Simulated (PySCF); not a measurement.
**C₃H₈ClNOSi: spin–spin coupling calculation**

System: C₃H₈ClNOSi.
Method: PBE0/cc-pVDZ indirect spin-spin coupling, non-relativistic, gas phase (PySCF 2.14.0).

The run did not end well. The geometry comes from this level: GFN2-xTB.

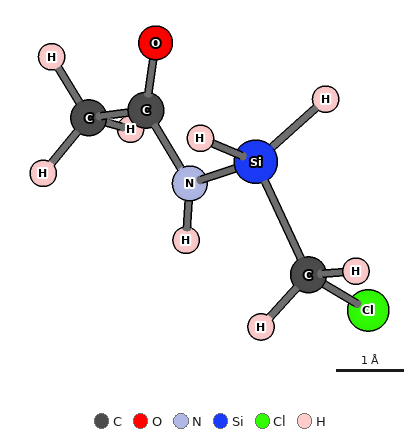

*The input geometry (ball-and-stick view, seen at a tilt).*

What the run reported:

- outcome: not converged
- total energy: −383.776183 hartree
- HOMO: −121.37 eV
- LUMO: −115.85 eV
- dipole moment: 742.80 D
- hardware: 1 CPU thread, shared host
- wall time: 66 s
- peak memory: 0.64 GiB

Diagnosis:

Some settings of this run were drawn to be unusual or wrong. The run did not converge. At least one of its steps failed, so the values that rest on that step are not results.

Input file:
```
{"job": {"kind": "j", "xc": "PBE0", "basis": "cc-pVDZ", "scf": {"conv": 1e-15, "diis": false, "max_cycle": 91}}, "charge": 0, "multiplicity": 1}
C      2.685484     0.239814    -0.359901
C      1.383366    -0.497449    -0.214850
O      1.279440    -1.705007    -0.112537
N      0.247956     0.231815    -0.200509
Si    -1.167472    -0.789100    -0.084453
C     -2.597366     0.484377    -0.072846
Cl    -2.515426     1.472561    -1.554729
H      3.514082    -0.451631    -0.237930
H      2.753764     1.032074     0.382556
H      2.737031     0.689717    -1.350024
H      0.276559     1.231681    -0.321330
H     -1.181669    -1.492446     1.193381
H     -1.284364    -1.612983    -1.279607
H     -3.566497    -0.004132    -0.077848
H     -2.569303     1.178698     0.763059
```

The first line tells a small driver script what to run in PySCF; the rest is the geometry in Å.

Command:
```bash
OMP_NUM_THREADS=1 python <driver script> task.json out
```

Output:
```
final grid: 122472 points
cycle   1  E = -998.1605735854  dE =  9.332e-01  |g| = 8.192e-01  |ddm| = 6.859e+00
cycle   2  E = -997.7256324516  dE =  4.349e-01  |g| = 1.667e+00  |ddm| = 3.033e+00
cycle   3  E = -997.1084381476  dE =  6.172e-01  |g| = 2.448e+00  |ddm| = 4.948e+00
cycle   4  E = -988.0409479455  dE =  9.067e+00  |g| = 4.168e+00  |ddm| = 9.589e+00
cycle   5  E = -910.4186683210  dE =  7.762e+01  |g| = 1.703e+01  |ddm| = 4.694e+01
cycle   6  E = -814.9118593992  dE =  9.551e+01  |g| = 1.315e+01  |ddm| = 7.532e+01
cycle   7  E = -566.3342765608  dE =  2.486e+02  |g| = 1.825e+01  |ddm| = 8.656e+01
cycle   8  E = -665.5150383108  dE = -9.918e+01  |g| = 1.047e+01  |ddm| = 1.321e+02
cycle   9  E = -451.0767993336  dE =  2.144e+02  |g| = 1.782e+01  |ddm| = 1.509e+02
cycle  10  E = -670.6512866777  dE = -2.196e+02  |g| = 1.173e+01  |ddm| = 1.612e+02
[... 71 cycles left out ...]
cycle  82  E = -686.4145879995  dE = -3.026e+02  |g| = 1.105e+01  |ddm| = 1.449e+02
cycle  83  E = -383.7761832418  dE =  3.026e+02  |g| = 1.789e+01  |ddm| = 1.449e+02
cycle  84  E = -686.4145879995  dE = -3.026e+02  |g| = 1.105e+01  |ddm| = 1.449e+02
cycle  85  E = -383.7761832418  dE =  3.026e+02  |g| = 1.789e+01  |ddm| = 1.449e+02
cycle  86  E = -686.4145879995  dE = -3.026e+02  |g| = 1.105e+01  |ddm| = 1.449e+02
cycle  87  E = -383.7761832418  dE =  3.026e+02  |g| = 1.789e+01  |ddm| = 1.449e+02
cycle  88  E = -686.4145879995  dE = -3.026e+02  |g| = 1.105e+01  |ddm| = 1.449e+02
cycle  89  E = -383.7761832418  dE =  3.026e+02  |g| = 1.789e+01  |ddm| = 1.449e+02
cycle  90  E = -686.4145879995  dE = -3.026e+02  |g| = 1.105e+01  |ddm| = 1.449e+02
cycle  91  E = -383.7761832418  dE =  3.026e+02  |g| = 1.789e+01  |ddm| = 1.449e+02
SCF not converged, last energy = -383.7761832418
```

Hardware used: one thread of Intel Xeon Platinum 8488C. The machine was shared with other jobs.
